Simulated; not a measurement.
**Run report: C2H2Cl2Si, frequency calculation**

The run: frequency calculation of C2H2Cl2Si. Method and program: HF/6-31G*, RHF.

The geometry was optimised with HF/6-31G*. Figures and captions count atoms from 1; the log counts them from 0 in places.

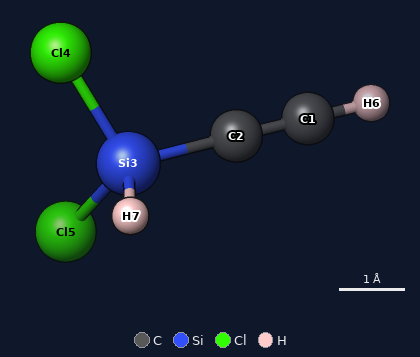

**Figure 1.** The structure as given in the input (ball-and-stick view, seen at a tilt; atoms are numbered from 1 in the order of the input).

Input:
```yaml
crystal:
  periodic: [false, false, false]
  atoms:
    - {symbol: C, position_ang: [0.224792, -0.670694, 1.882602]}
    - {symbol: C, position_ang: [0.128136, -0.289187, 0.756613]}
    - {symbol: Si, position_ang: [0.015428, 0.280027, -0.963356]}
    - {symbol: Cl, position_ang: [-1.511809, -0.700686, -1.912011]}
    - {symbol: Cl, position_ang: [-0.350780, 2.294717, -0.996777]}
    - {symbol: H, position_ang: [0.306830, -1.008084, 2.882759]}
    - {symbol: H, position_ang: [1.248803, 0.025706, -1.695630]}
basis:
  gaussian:
    orbitals: "6-31G*"
phonons:
  temperatures: {t_min: 298.15, t_max: 298.15, t_step: 1}
hamiltonian:
  xc: hf
```

Hardware: 1 thread of Arm Neoverse V2, 24 GiB of memory available, shared host.

Run as:
```bash
dft run run.yaml --threads 1 --pin off --max-ram 3480MiB --events-out events.jsonl --progress --plain --runs-dir runs
```

What the program printed:
```
Functional definition: HF
  name "HF"
  exchange = exact_x
  correlation = 0
946 factors; integrals over basis functions are off by at most 5.4e-4 eV
mean field evaluation 1: about -34959.8600 eV, gradient 2.6e1 eV
mean field evaluation 2: about -34959.9524 eV, gradient 2.6e1 eV
mean field evaluation 4: about -34962.0074 eV, gradient 2.3e0 eV
mean field evaluation 8: about -34962.0314 eV, gradient 2.1e-1 eV
mean field -34962.03154998 eV, -1284.8309613457 hartree, gradient 2.4e-5 eV, S^2 0.000000; 0 other end points of the search recorded, 0 dependent functions left out
the calculation of the forces begins
reference -34962.03154998 eV, -1284.8309613457 hartree; 31, 31 occupied and 60, 60 virtual orbitals, 946 factors
these checks for a lower state are left out or cut short: stability, starts, cluster_reference, orbital_swaps, neighbouring_geometries, increment
946 factors; integrals over basis functions are off by at most 5.4e-4 eV
mean field evaluation 16: about -34962.0315 eV, gradient 5.1e-5 eV
mean field -34962.03150961 eV, -1284.8309598619 hartree, gradient 2.8e-6 eV, S^2 0.000000; 0 other end points of the search recorded, 0 dependent functions left out
[... from here on the field's lines of each further geometry are left out, up to the last ...]
the calculation of the forces begins
reference -34962.03153269 eV, -1284.8309607103 hartree; 31, 31 occupied and 60, 60 virtual orbitals, 946 factors
these checks for a lower state are left out or cut short: stability, starts, cluster_reference, orbital_swaps, neighbouring_geometries, increment
946 factors; integrals over basis functions are off by at most 5.4e-4 eV
mean field -34962.03153303 eV, -1284.8309607226 hartree, gradient 1.2e-6 eV, S^2 0.000000; 0 other end points of the search recorded, 0 dependent functions left out
the calculation of the forces begins
reference -34962.03153303 eV, -1284.8309607226 hartree; 31, 31 occupied and 60, 60 virtual orbitals, 946 factors
Total energy: -34962.03154998 eV, -1284.8309613457 hartree
Atom 0 at     0.224792    -0.670694     1.882602 Å, force     0.000087     0.000016    -0.000163 eV/Å
Atom 1 at     0.128136    -0.289187     0.756613 Å, force    -0.000361     0.000070     0.000230 eV/Å
Atom 2 at     0.015428     0.280027    -0.963356 Å, force    -0.000013    -0.000042     0.000154 eV/Å
Atom 3 at    -1.511809    -0.700686    -1.912011 Å, force     0.000089     0.000147    -0.000098 eV/Å
Atom 4 at    -0.350780     2.294717    -0.996777 Å, force    -0.000005    -0.000097    -0.000172 eV/Å
Atom 5 at     0.306830    -1.008084     2.882759 Å, force     0.000199    -0.000064    -0.000044 eV/Å
Atom 6 at     1.248803     0.025706    -1.695630 Å, force     0.000004    -0.000030     0.000091 eV/Å
Dipole moment:     0.321845    -0.245196     0.394204 e Å
Vibrations: 120.65 161.65 201.28 365.92 373.56 538.14 623.16 705.27 859.62 860.09 892.28 902.58 2341.87 2492.15 3650.93 cm⁻¹, zero-point energy 0.935408 eV
```

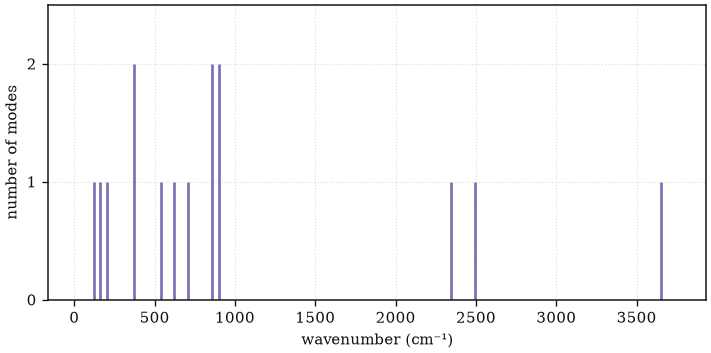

**Figure 2.** Harmonic vibrational wavenumbers from the force constants; neighbouring modes closer than 16 cm⁻¹ are counted in one stick. 15 modes from 121 to 3651 cm⁻¹, none imaginary.

Summary:

```tsv
quantity	value
outcome	converged
total energy	−1284.830961 hartree
basis functions	91
largest force	0.000 eV/Å
zero-point energy	0.034376 hartree
dipole moment	2.71 D
wavenumbers, lowest and highest	121 and 3651 cm⁻¹
wall time	40 s
peak memory	0.18 GiB
```
